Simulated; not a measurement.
**BTe (GaSe-type monolayer type, one sheet): optics runs under varied settings**

Does this optics input for BTe (GaSe-type monolayer type, one sheet) end well? It is run as it stands.

Computed with an electronic-structure code (plane waves, PAW; settings as the input shows, unless a step's input says otherwise).

6 further runs of the same task are left out: 5 for a known fault of the program, 1 that didn't finish.

## Step 1: The system as given

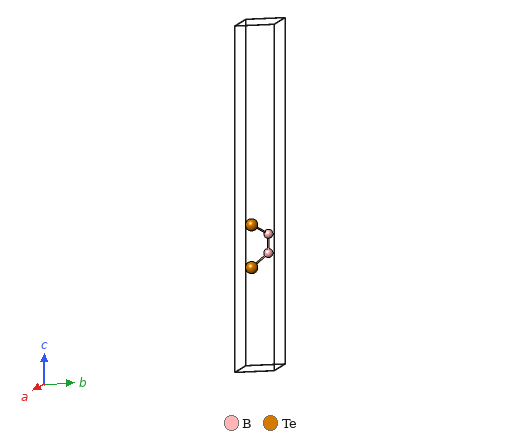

The starting structure, seen slightly off an axis (boron pink, tellurium orange).

As a file:

```cif
data_structure
_symmetry_space_group_name_H-M 'P-6m2'
_symmetry_Int_Tables_number 187
_cell_length_a 3.5561
_cell_length_b 3.5561
_cell_length_c 30.8805
_cell_angle_alpha 90.000
_cell_angle_beta 90.000
_cell_angle_gamma 120.000
_cell_volume 338.18
loop_
_atom_site_label
_atom_site_type_symbol
_atom_site_symmetry_multiplicity
_atom_site_Wyckoff_symbol
_atom_site_fract_x
_atom_site_fract_y
_atom_site_fract_z
_atom_site_occupancy
B1 B 2 h 0.33333 0.66667 0.02772 1
Te1 Te 2 i 0.66667 0.33333 0.06165 1
```

Cell and atoms come from an earlier r2SCAN relaxation. The cell holds one sheet and vacuum, and is periodic in the plane alone; ε, where given, is a mean over the whole height of the cell, so ε₂ and ε₁ − 1 scale inversely with that height and aren't the sheet's own values. No run includes spin-orbit coupling, which matters for Te.

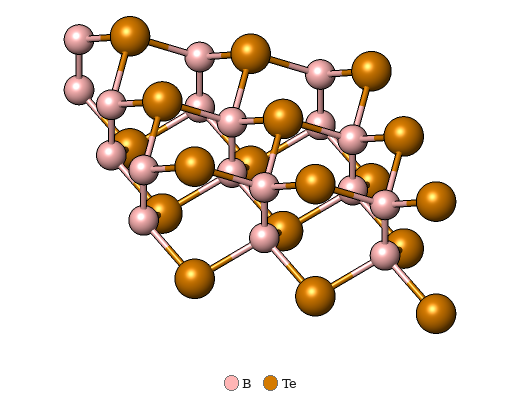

A patch of 3×3 cells of the sheet, seen at a slant, without the cell.

For scale, an earlier run with the standard settings (PBE with spin-orbit coupling, 6×6×1, gaussian width 0.1 eV, scissors 0 eV) gave ε∞ 3.35 (xx, yy), 2.28 (zz); tallest peak of ε₂: 10.6 at 3.95 eV (complete to 8.4 eV).

## Step 2: Input 1

input.yaml

```yaml
crystal:
  lattice:
    - [3.5560515855, 0.0, 0.0]
    - [-1.7780257928, 3.0796310102, 0.0]
    - [0.0, 0.0, 30.880528004]
  atoms:
    - { symbol: B, position: [0.3333333333, 0.6666666667, 0.3839327285] }
    - { symbol: B, position: [0.3333333333, 0.6666666667, 0.3284903233] }
    - { symbol: Te, position: [0.6666666667, 0.3333333333, 0.4178652488] }
    - { symbol: Te, position: [0.6666666667, 0.3333333333, 0.294557803] }
  periodic: [true, true, false]
kpoints:
  mp_grid: { grid: [6, 6, 1] }
hamiltonian:
  xc: r2scan
scf:
  occupations: { method: fixed }
output:
  optics:
    e_range: [0, 20]
    de: 0.2
    sigma: 0.05
    scissors: 0.3
    scheme: fermi_dirac
    bands: scf
    eta: 0.1
```

Standard output:

```text
Error: YAML parse error: error: line 26 column 5: unknown field `eta`, expected one of e_range, de, sigma, scheme, scissors, drude_damping, nscf_kmesh, kdotp_interpolation, bands, direct_gap_floor, off_mesh_gap_check, smearing_carriers
  --> <input>:26:5
   |
24 |     scheme: fermi_dirac
25 |     bands: scf
26 |     eta: 0.1
   |     ^ unknown field `eta`, expected one of e_range, de, sigma, scheme, scissors, drude_damping, nscf_kmesh, kdotp_interpolation, bands, direct_gap_floor, off_mesh_gap_check, smearing_carriers
27 | checkpoint: { write: ck, compress: false, write_wavefunctions: false,…
   |
```

Wall time 0.03 s (2 threads of AMD EPYC 7R13 (Zen 3), shared host); peak memory 0.06 GiB.

**Diagnosis.** Refused before any calculation. Optics has no key eta. To mend it, remove it; the width is sigma.

## Step 3: How the runs ended

| input | settings | ended | fault | time |
| --- | --- | --- | --- | --- |
| 1 | r2SCAN, 6×6×1, fermi-dirac width 0.05 eV, scissors 0.3 eV | refused | optics has no key eta | 0.03 s |

**Reading.** 1 refused. No run passed without a fault or warning, so no result is quoted.
